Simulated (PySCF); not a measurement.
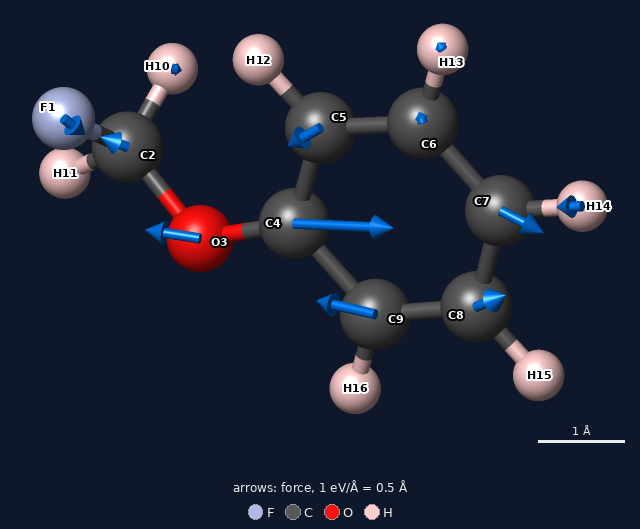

Starting geometry of C$_{7}$H$_{7}$FO with the computed forces as blue arrows. A ball-and-stick model, seen at a tilt.

The start comes from GFN2-xTB. Its atoms were then displaced at random by about 0.01 Å.

Computed with PySCF 2.14.0, density-fitted response routines, PBE0-D3(BJ)/def2-TZVP geometry optimisation, gas phase. 

Question: Is this structure relaxed? If not, where do the atoms go?

Answer: It isn't relaxed: the largest force vector, on C4, is 2.63 eV/Å. The final displacements have little in common with the starting forces (cosine between the two patterns 0.24). The largest move after the best rigid fit is that of H10, 0.12 Å. By element the largest moves are H 0.12 Å, O 0.10 Å, F 0.06 Å, C 0.05 Å. Some distances before and after: O3–C4 1.334 → 1.370 Å, C4–C9 1.418 → 1.389 Å, C8–C9 1.360 → 1.383 Å, F1–C2 1.399 → 1.377 Å. Among the angles between lasting bonds that change: C5–C4–C9 117.7° → 120.5°, O3–C4–C5 126.3° → 123.6°, F1–C2–O3 113.4° → 111.3°. Over 7 geometry steps the energy falls by 10.5 kJ/mol. Cost: 13 min on 2 threads of Intel(R) Xeon(R) Processor @ 2.50GHz (shared host).
